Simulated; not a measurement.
# Molecular dynamics of AlNH5OF (part 1 of 3)

The run: molecular dynamics of AlNH5OF. Method and program: RKS PBE0/6-31G*.

It belongs to a series of runs on one base structure; here: dynamics from the highest image of the converged band. Figures and captions count atoms from 1; the log counts them from 0 in places.

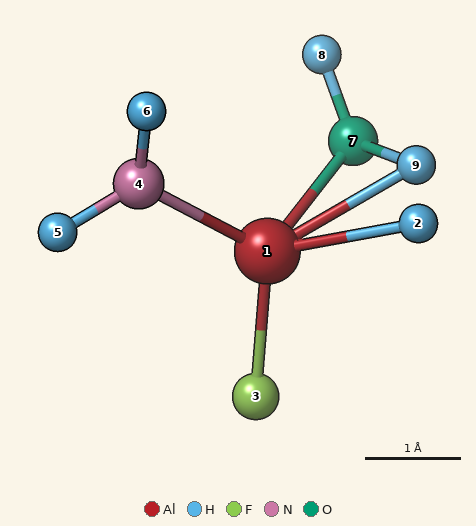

*The input geometry (ball-and-stick view, seen at a tilt; atoms are numbered from 1 in the order of the input). Sticks mark near contacts.*

Bond lengths as drawn: Al–F 1.65 Å, Al–H 1.79 to 1.81 Å, Al–N 1.78 Å, Al–O 1.85 Å, H–N 1.01 Å and H–O 0.97 to 1.25 Å.

Input file:
```yaml
crystal:
  periodic: [false, false, false]
  atoms:
    - { symbol: Al, position_ang: [-0.154118, 0.273497, -0.016893] }
    - { symbol: H, position_ang: [-0.40971, 0.115754, 1.744211] }
    - { symbol: F, position_ang: [1.287876, -0.378535, -0.494999] }
    - { symbol: "N", position_ang: [-1.625847, -0.016645, -0.970378] }
    - { symbol: H, position_ang: [-1.61972, -0.59247, -1.801262] }
    - { symbol: H, position_ang: [-2.568592, 0.059778, -0.615392] }
    - { symbol: O, position_ang: [0.022151, 1.979755, 0.681306] }
    - { symbol: H, position_ang: [-0.677944, 2.615637, 0.469341] }
    - { symbol: H, position_ang: [-0.287197, 1.150629, 1.565267] }
basis:
  gaussian: { orbitals: "6-31G*" }
hamiltonian:
  xc: pbe0
md:
  timestep: 0.5
  n_steps: 200
  ensemble: nve
  temperature: 300.0
  initial_velocities: maxwell_boltzmann
  seed: 6894
```

Run as:
```bash
dft run input.yaml --threads 1 --pin off --max-ram 2048MiB --backend cpu --events-out ev --progress --plain --runs-dir out
```

What the program printed:
```
Engine: dft, x86_64-unknown-linux-gnu
Functional definition: PBE0
  parameter a = 0.25
  parameter kappa = 0.804
  parameter beta = 0.06672455060314922
  exchange = (1 - a)*pbe_x(kappa = kappa, mu = beta*pi^2/3) + a*exact_x
  correlation = pbe_c(beta = beta)
769 factors; integrals over basis functions are off by at most 5.0e-4 eV
mean field evaluation 1: about -12914.8416 eV, gradient 7.4e1 eV
mean field evaluation 2: about -12902.5618 eV, gradient 1.1e2 eV
mean field evaluation 4: about -12924.3894 eV, gradient 3.8e0 eV
mean field evaluation 8: about -12924.4273 eV, gradient 6.1e-2 eV
mean field -12924.42732853 eV, -474.9639438319 hartree, gradient 6.3e-5 eV, S^2 0.000000; 0 other end points of the search recorded, 0 dependent functions left out
the calculation of the forces begins
reference -12924.42736373 eV, -474.9639451255 hartree; 21, 21 occupied and 53, 53 virtual orbitals, 769 factors
md step     0: t =     0.00 fs  T =   300.0 K  F+E_penalty+E_count = -12924.42732853 eV  E_kin = 0.271446 eV  conserved = -12924.15588253 eV  (23 SCF iters)
these checks for a lower state are left out or cut short: starts, cluster_reference, orbital_swaps, neighbouring_geometries, increment
769 factors; integrals over basis functions are off by at most 5.0e-4 eV
mean field evaluation 16: about -12924.4006 eV, gradient 3.1e-3 eV
mean field -12924.41544773 eV, -474.9635072208 hartree, gradient 4.9e-6 eV, S^2 0.000000; 0 other end points of the search recorded, 0 dependent functions left out
the calculation of the forces begins
reference -12924.41548296 eV, -474.9635085152 hartree; 21, 21 occupied and 53, 53 virtual orbitals, 769 factors
md step     1: t =     0.50 fs  T =   287.4 K  F+E_penalty+E_count = -12924.41544773 eV  E_kin = 0.260036 eV  conserved = -12924.15541143 eV  (28 SCF iters)
[... from here on the SCF iterations and repeated set-up lines of each step are left out, up to the last step ...]
md step     2: t =     1.00 fs  T =   255.7 K  F+E_penalty+E_count = -12924.38593895 eV  E_kin = 0.231387 eV  conserved = -12924.15455236 eV  (29 SCF iters)
md step     3: t =     1.50 fs  T =   219.0 K  F+E_penalty+E_count = -12924.35182299 eV  E_kin = 0.198128 eV  conserved = -12924.15369453 eV  (27 SCF iters)
md step     4: t =     2.00 fs  T =   191.5 K  F+E_penalty+E_count = -12924.32638134 eV  E_kin = 0.173228 eV  conserved = -12924.15315333 eV  (22 SCF iters)
md step     5: t =     2.50 fs  T =   182.3 K  F+E_penalty+E_count = -12924.31808496 eV  E_kin = 0.164987 eV  conserved = -12924.15309811 eV  (23 SCF iters)
md step     6: t =     3.00 fs  T =   192.6 K  F+E_penalty+E_count = -12924.32782846 eV  E_kin = 0.174305 eV  conserved = -12924.15352324 eV  (22 SCF iters)
md step     7: t =     3.50 fs  T =   215.2 K  F+E_penalty+E_count = -12924.34896662 eV  E_kin = 0.194695 eV  conserved = -12924.15427141 eV  (28 SCF iters)
md step     8: t =     4.00 fs  T =   237.3 K  F+E_penalty+E_count = -12924.36983976 eV  E_kin = 0.214758 eV  conserved = -12924.15508150 eV  (29 SCF iters)
md step     9: t =     4.50 fs  T =   245.8 K  F+E_penalty+E_count = -12924.37802063 eV  E_kin = 0.222388 eV  conserved = -12924.15563256 eV  (27 SCF iters)
md step    10: t =     5.00 fs  T =   232.0 K  F+E_penalty+E_count = -12924.36548053 eV  E_kin = 0.209875 eV  conserved = -12924.15560573 eV  (27 SCF iters)
md step    11: t =     5.50 fs  T =   197.4 K  F+E_penalty+E_count = -12924.33344856 eV  E_kin = 0.178596 eV  conserved = -12924.15485305 eV  (27 SCF iters)
md step    12: t =     6.00 fs  T =   155.4 K  F+E_penalty+E_count = -12924.29425065 eV  E_kin = 0.140601 eV  conserved = -12924.15364925 eV  (29 SCF iters)
md step    13: t =     6.50 fs  T =   125.9 K  F+E_penalty+E_count = -12924.26663657 eV  E_kin = 0.113917 eV  conserved = -12924.15271986 eV  (29 SCF iters)
md step    14: t =     7.00 fs  T =   123.8 K  F+E_penalty+E_count = -12924.26476532 eV  E_kin = 0.112026 eV  conserved = -12924.15273944 eV  (22 SCF iters)
md step    15: t =     7.50 fs  T =   148.8 K  F+E_penalty+E_count = -12924.28834834 eV  E_kin = 0.134663 eV  conserved = -12924.15368509 eV  (28 SCF iters)
md step    16: t =     8.00 fs  T =   185.8 K  F+E_penalty+E_count = -12924.32298490 eV  E_kin = 0.168127 eV  conserved = -12924.15485778 eV  (28 SCF iters)
md step    17: t =     8.50 fs  T =   215.4 K  F+E_penalty+E_count = -12924.35039932 eV  E_kin = 0.194859 eV  conserved = -12924.15554045 eV  (24 SCF iters)
md step    18: t =     9.00 fs  T =   225.3 K  F+E_penalty+E_count = -12924.35936422 eV  E_kin = 0.203888 eV  conserved = -12924.15547640 eV  (27 SCF iters)
md step    19: t =     9.50 fs  T =   215.8 K  F+E_penalty+E_count = -12924.35009574 eV  E_kin = 0.195264 eV  conserved = -12924.15483197 eV  (27 SCF iters)
md step    20: t =    10.00 fs  T =   196.9 K  F+E_penalty+E_count = -12924.33210196 eV  E_kin = 0.178150 eV  conserved = -12924.15395223 eV  (24 SCF iters)
md step    21: t =    10.50 fs  T =   183.2 K  F+E_penalty+E_count = -12924.31891422 eV  E_kin = 0.165726 eV  conserved = -12924.15318795 eV  (24 SCF iters)
md step    22: t =    11.00 fs  T =   187.5 K  F+E_penalty+E_count = -12924.32249492 eV  E_kin = 0.169684 eV  conserved = -12924.15281138 eV  (25 SCF iters)
md step    23: t =    11.50 fs  T =   216.5 K  F+E_penalty+E_count = -12924.34885220 eV  E_kin = 0.195891 eV  conserved = -12924.15296081 eV  (24 SCF iters)
md step    24: t =    12.00 fs  T =   267.7 K  F+E_penalty+E_count = -12924.39582854 eV  E_kin = 0.242220 eV  conserved = -12924.15360833 eV  (24 SCF iters)
md step    25: t =    12.50 fs  T =   330.5 K  F+E_penalty+E_count = -12924.45358124 eV  E_kin = 0.299011 eV  conserved = -12924.15456989 eV  (27 SCF iters)
md step    26: t =    13.00 fs  T =   389.1 K  F+E_penalty+E_count = -12924.50760608 eV  E_kin = 0.352064 eV  conserved = -12924.15554161 eV  (27 SCF iters)
md step    27: t =    13.50 fs  T =   428.3 K  F+E_penalty+E_count = -12924.54368881 eV  E_kin = 0.387546 eV  conserved = -12924.15614291 eV  (27 SCF iters)
md step    28: t =    14.00 fs  T =   439.8 K  F+E_penalty+E_count = -12924.55391019 eV  E_kin = 0.397895 eV  conserved = -12924.15601554 eV  (27 SCF iters)
md step    29: t =    14.50 fs  T =   427.5 K  F+E_penalty+E_count = -12924.54190137 eV  E_kin = 0.386848 eV  conserved = -12924.15505377 eV  (27 SCF iters)
md step    30: t =    15.00 fs  T =   409.1 K  F+E_penalty+E_count = -12924.52382206 eV  E_kin = 0.370161 eV  conserved = -12924.15366062 eV  (27 SCF iters)
md step    31: t =    15.50 fs  T =   407.8 K  F+E_penalty+E_count = -12924.52166817 eV  E_kin = 0.369000 eV  conserved = -12924.15266796 eV  (27 SCF iters)
md step    32: t =    16.00 fs  T =   439.8 K  F+E_penalty+E_count = -12924.55066192 eV  E_kin = 0.397906 eV  conserved = -12924.15275641 eV  (28 SCF iters)
md step    33: t =    16.50 fs  T =   503.3 K  F+E_penalty+E_count = -12924.60927710 eV  E_kin = 0.455382 eV  conserved = -12924.15389552 eV  (29 SCF iters)
md step    34: t =    17.00 fs  T =   579.6 K  F+E_penalty+E_count = -12924.67982913 eV  E_kin = 0.524422 eV  conserved = -12924.15540734 eV  (28 SCF iters)
md step    35: t =    17.50 fs  T =   643.5 K  F+E_penalty+E_count = -12924.73873753 eV  E_kin = 0.582237 eV  conserved = -12924.15650025 eV  (27 SCF iters)
md step    36: t =    18.00 fs  T =   676.3 K  F+E_penalty+E_count = -12924.76868028 eV  E_kin = 0.611951 eV  conserved = -12924.15672966 eV  (26 SCF iters)
md step    37: t =    18.50 fs  T =   673.7 K  F+E_penalty+E_count = -12924.76565330 eV  E_kin = 0.609536 eV  conserved = -12924.15611725 eV  (27 SCF iters)
md step    38: t =    19.00 fs  T =   645.3 K  F+E_penalty+E_count = -12924.73887677 eV  E_kin = 0.583864 eV  conserved = -12924.15501274 eV  (27 SCF iters)
md step    39: t =    19.50 fs  T =   609.6 K  F+E_penalty+E_count = -12924.70548576 eV  E_kin = 0.551607 eV  conserved = -12924.15387923 eV  (27 SCF iters)
md step    40: t =    20.00 fs  T =   585.9 K  F+E_penalty+E_count = -12924.68326551 eV  E_kin = 0.530144 eV  conserved = -12924.15312143 eV  (27 SCF iters)
md step    41: t =    20.50 fs  T =   587.1 K  F+E_penalty+E_count = -12924.68422050 eV  E_kin = 0.531249 eV  conserved = -12924.15297127 eV  (27 SCF iters)
md step    42: t =    21.00 fs  T =   616.0 K  F+E_penalty+E_count = -12924.71083164 eV  E_kin = 0.557387 eV  conserved = -12924.15344505 eV  (24 SCF iters)
md step    43: t =    21.50 fs  T =   664.6 K  F+E_penalty+E_count = -12924.75574974 eV  E_kin = 0.601382 eV  conserved = -12924.15436755 eV  (24 SCF iters)
md step    44: t =    22.00 fs  T =   717.5 K  F+E_penalty+E_count = -12924.80460337 eV  E_kin = 0.649175 eV  conserved = -12924.15542870 eV  (27 SCF iters)
md step    45: t =    22.50 fs  T =   756.8 K  F+E_penalty+E_count = -12924.84101299 eV  E_kin = 0.684770 eV  conserved = -12924.15624316 eV  (27 SCF iters)
md step    46: t =    23.00 fs  T =   769.5 K  F+E_penalty+E_count = -12924.85273753 eV  E_kin = 0.696294 eV  conserved = -12924.15644305 eV  (27 SCF iters)
md step    47: t =    23.50 fs  T =   753.1 K  F+E_penalty+E_count = -12924.83730350 eV  E_kin = 0.681448 eV  conserved = -12924.15585541 eV  (25 SCF iters)
md step    48: t =    24.00 fs  T =   718.0 K  F+E_penalty+E_count = -12924.80437201 eV  E_kin = 0.649689 eV  conserved = -12924.15468331 eV  (25 SCF iters)
md step    49: t =    24.50 fs  T =   683.9 K  F+E_penalty+E_count = -12924.77232935 eV  E_kin = 0.618842 eV  conserved = -12924.15348730 eV  (25 SCF iters)
md step    50: t =    25.00 fs  T =   670.5 K  F+E_penalty+E_count = -12924.75956343 eV  E_kin = 0.606637 eV  conserved = -12924.15292606 eV  (25 SCF iters)
md step    51: t =    25.50 fs  T =   686.3 K  F+E_penalty+E_count = -12924.77440246 eV  E_kin = 0.620998 eV  conserved = -12924.15340398 eV  (25 SCF iters)
md step    52: t =    26.00 fs  T =   723.3 K  F+E_penalty+E_count = -12924.80922738 eV  E_kin = 0.654499 eV  conserved = -12924.15472812 eV  (25 SCF iters)
md step    53: t =    26.50 fs  T =   759.9 K  F+E_penalty+E_count = -12924.84369114 eV  E_kin = 0.687599 eV  conserved = -12924.15609264 eV  (25 SCF iters)
md step    54: t =    27.00 fs  T =   773.8 K  F+E_penalty+E_count = -12924.85677675 eV  E_kin = 0.700118 eV  conserved = -12924.15665909 eV  (27 SCF iters)
md step    55: t =    27.50 fs  T =   755.0 K  F+E_penalty+E_count = -12924.83932742 eV  E_kin = 0.683151 eV  conserved = -12924.15617594 eV  (27 SCF iters)
md step    56: t =    28.00 fs  T =   710.8 K  F+E_penalty+E_count = -12924.79816033 eV  E_kin = 0.643152 eV  conserved = -12924.15500799 eV  (24 SCF iters)
md step    57: t =    28.50 fs  T =   660.0 K  F+E_penalty+E_count = -12924.75090040 eV  E_kin = 0.597139 eV  conserved = -12924.15376102 eV  (25 SCF iters)
md step    58: t =    29.00 fs  T =   623.1 K  F+E_penalty+E_count = -12924.71676957 eV  E_kin = 0.563826 eV  conserved = -12924.15294385 eV  (24 SCF iters)
md step    59: t =    29.50 fs  T =   614.2 K  F+E_penalty+E_count = -12924.70855398 eV  E_kin = 0.555742 eV  conserved = -12924.15281219 eV  (25 SCF iters)
md step    60: t =    30.00 fs  T =   635.6 K  F+E_penalty+E_count = -12924.72841220 eV  E_kin = 0.575059 eV  conserved = -12924.15335279 eV  (25 SCF iters)
md step    61: t =    30.50 fs  T =   678.2 K  F+E_penalty+E_count = -12924.76795389 eV  E_kin = 0.613607 eV  conserved = -12924.15434717 eV  (24 SCF iters)
md step    62: t =    31.00 fs  T =   725.3 K  F+E_penalty+E_count = -12924.81169488 eV  E_kin = 0.656241 eV  conserved = -12924.15545360 eV  (24 SCF iters)
md step    63: t =    31.50 fs  T =   758.5 K  F+E_penalty+E_count = -12924.84259101 eV  E_kin = 0.686315 eV  conserved = -12924.15627590 eV  (27 SCF iters)
md step    64: t =    32.00 fs  T =   764.7 K  F+E_penalty+E_count = -12924.84840036 eV  E_kin = 0.691946 eV  conserved = -12924.15645429 eV  (27 SCF iters)
md step    65: t =    32.50 fs  T =   742.1 K  F+E_penalty+E_count = -12924.82725262 eV  E_kin = 0.671436 eV  conserved = -12924.15581637 eV  (25 SCF iters)
md step    66: t =    33.00 fs  T =   702.4 K  F+E_penalty+E_count = -12924.79004247 eV  E_kin = 0.635509 eV  conserved = -12924.15453385 eV  (25 SCF iters)
md step    67: t =    33.50 fs  T =   667.7 K  F+E_penalty+E_count = -12924.75731730 eV  E_kin = 0.604128 eV  conserved = -12924.15318921 eV  (25 SCF iters)
md step    68: t =    34.00 fs  T =   660.1 K  F+E_penalty+E_count = -12924.74987719 eV  E_kin = 0.597243 eV  conserved = -12924.15263442 eV  (25 SCF iters)
md step    69: t =    34.50 fs  T =   687.9 K  F+E_penalty+E_count = -12924.77584247 eV  E_kin = 0.622413 eV  conserved = -12924.15342923 eV  (25 SCF iters)
md step    70: t =    35.00 fs  T =   737.9 K  F+E_penalty+E_count = -12924.82279057 eV  E_kin = 0.667633 eV  conserved = -12924.15515772 eV  (25 SCF iters)
md step    71: t =    35.50 fs  T =   782.0 K  F+E_penalty+E_count = -12924.86418249 eV  E_kin = 0.707544 eV  conserved = -12924.15663841 eV  (25 SCF iters)
md step    72: t =    36.00 fs  T =   795.5 K  F+E_penalty+E_count = -12924.87673411 eV  E_kin = 0.719749 eV  conserved = -12924.15698498 eV  (27 SCF iters)
md step    73: t =    36.50 fs  T =   771.1 K  F+E_penalty+E_count = -12924.85393976 eV  E_kin = 0.697749 eV  conserved = -12924.15619041 eV  (24 SCF iters)
md step    74: t =    37.00 fs  T =   720.7 K  F+E_penalty+E_count = -12924.80691986 eV  E_kin = 0.652089 eV  conserved = -12924.15483089 eV  (25 SCF iters)
md step    75: t =    37.50 fs  T =   665.9 K  F+E_penalty+E_count = -12924.75608947 eV  E_kin = 0.602528 eV  conserved = -12924.15356133 eV  (24 SCF iters)
md step    76: t =    38.00 fs  T =   627.9 K  F+E_penalty+E_count = -12924.72101063 eV  E_kin = 0.568170 eV  conserved = -12924.15284023 eV  (24 SCF iters)
md step    77: t =    38.50 fs  T =   619.0 K  F+E_penalty+E_count = -12924.71297980 eV  E_kin = 0.560124 eV  conserved = -12924.15285575 eV  (24 SCF iters)
md step    78: t =    39.00 fs  T =   639.1 K  F+E_penalty+E_count = -12924.73184350 eV  E_kin = 0.578301 eV  conserved = -12924.15354293 eV  (25 SCF iters)
md step    79: t =    39.50 fs  T =   676.7 K  F+E_penalty+E_count = -12924.76692234 eV  E_kin = 0.612277 eV  conserved = -12924.15464547 eV  (24 SCF iters)
md step    80: t =    40.00 fs  T =   713.2 K  F+E_penalty+E_count = -12924.80110613 eV  E_kin = 0.645313 eV  conserved = -12924.15579272 eV  (27 SCF iters)
md step    81: t =    40.50 fs  T =   729.8 K  F+E_penalty+E_count = -12924.81688755 eV  E_kin = 0.660321 eV  conserved = -12924.15656635 eV  (25 SCF iters)
md step    82: t =    41.00 fs  T =   714.5 K  F+E_penalty+E_count = -12924.80310004 eV  E_kin = 0.646511 eV  conserved = -12924.15658898 eV  (25 SCF iters)
md step    83: t =    41.50 fs  T =   668.7 K  F+E_penalty+E_count = -12924.76074947 eV  E_kin = 0.605070 eV  conserved = -12924.15567978 eV  (25 SCF iters)
md step    84: t =    42.00 fs  T =   609.3 K  F+E_penalty+E_count = -12924.70537544 eV  E_kin = 0.551293 eV  conserved = -12924.15408278 eV  (25 SCF iters)
md step    85: t =    42.50 fs  T =   563.5 K  F+E_penalty+E_count = -12924.66251851 eV  E_kin = 0.509885 eV  conserved = -12924.15263381 eV  (25 SCF iters)
md step    86: t =    43.00 fs  T =   554.8 K  F+E_penalty+E_count = -12924.65446344 eV  E_kin = 0.502037 eV  conserved = -12924.15242650 eV  (25 SCF iters)
md step    87: t =    43.50 fs  T =   586.1 K  F+E_penalty+E_count = -12924.68411453 eV  E_kin = 0.530316 eV  conserved = -12924.15379817 eV  (25 SCF iters)
md step    88: t =    44.00 fs  T =   635.2 K  F+E_penalty+E_count = -12924.73047389 eV  E_kin = 0.574697 eV  conserved = -12924.15577661 eV  (25 SCF iters)
md step    89: t =    44.50 fs  T =   669.6 K  F+E_penalty+E_count = -12924.76288756 eV  E_kin = 0.605892 eV  conserved = -12924.15699522 eV  (26 SCF iters)
md step    90: t =    45.00 fs  T =   668.1 K  F+E_penalty+E_count = -12924.76134858 eV  E_kin = 0.604465 eV  conserved = -12924.15688335 eV  (25 SCF iters)
md step    91: t =    45.50 fs  T =   630.1 K  F+E_penalty+E_count = -12924.72588797 eV  E_kin = 0.570113 eV  conserved = -12924.15577525 eV  (25 SCF iters)
md step    92: t =    46.00 fs  T =   572.6 K  F+E_penalty+E_count = -12924.67240271 eV  E_kin = 0.518059 eV  conserved = -12924.15434417 eV  (27 SCF iters)
md step    93: t =    46.50 fs  T =   518.8 K  F+E_penalty+E_count = -12924.62256319 eV  E_kin = 0.469387 eV  conserved = -12924.15317633 eV  (27 SCF iters)
md step    94: t =    47.00 fs  T =   488.3 K  F+E_penalty+E_count = -12924.59445857 eV  E_kin = 0.441822 eV  conserved = -12924.15263631 eV  (27 SCF iters)
md step    95: t =    47.50 fs  T =   490.4 K  F+E_penalty+E_count = -12924.59656782 eV  E_kin = 0.443717 eV  conserved = -12924.15285114 eV  (27 SCF iters)
md step    96: t =    48.00 fs  T =   521.5 K  F+E_penalty+E_count = -12924.62558442 eV  E_kin = 0.471863 eV  conserved = -12924.15372176 eV  (27 SCF iters)
md step    97: t =    48.50 fs  T =   567.0 K  F+E_penalty+E_count = -12924.66796393 eV  E_kin = 0.513000 eV  conserved = -12924.15496371 eV  (25 SCF iters)
md step    98: t =    49.00 fs  T =   606.1 K  F+E_penalty+E_count = -12924.70454982 eV  E_kin = 0.548383 eV  conserved = -12924.15616679 eV  (25 SCF iters)
md step    99: t =    49.50 fs  T =   619.4 K  F+E_penalty+E_count = -12924.71726381 eV  E_kin = 0.560406 eV  conserved = -12924.15685798 eV  (28 SCF iters)
md step   100: t =    50.00 fs  T =   596.9 K  F+E_penalty+E_count = -12924.69667920 eV  E_kin = 0.540080 eV  conserved = -12924.15659968 eV  (28 SCF iters)
md step   101: t =    50.50 fs  T =   545.3 K  F+E_penalty+E_count = -12924.64860526 eV  E_kin = 0.493375 eV  conserved = -12924.15523030 eV  (28 SCF iters)
md step   102: t =    51.00 fs  T =   489.0 K  F+E_penalty+E_count = -12924.59572000 eV  E_kin = 0.442445 eV  conserved = -12924.15327455 eV  (28 SCF iters)
md step   103: t =    51.50 fs  T =   460.3 K  F+E_penalty+E_count = -12924.56852881 eV  E_kin = 0.416486 eV  conserved = -12924.15204296 eV  (28 SCF iters)
md step   104: t =    52.00 fs  T =   478.4 K  F+E_penalty+E_count = -12924.58554190 eV  E_kin = 0.432890 eV  conserved = -12924.15265181 eV  (28 SCF iters)
md step   105: t =    52.50 fs  T =   533.5 K  F+E_penalty+E_count = -12924.63739853 eV  E_kin = 0.482703 eV  conserved = -12924.15469562 eV  (28 SCF iters)
```

Cost: the PBE0/6-31G* dynamics run behind this (9 atoms in its input) took 3.8 min of wall time on one thread of AMD EPYC 9R45 (Zen 5), with a peak memory of 0.18 GiB. The host was shared, and the program was a development build.
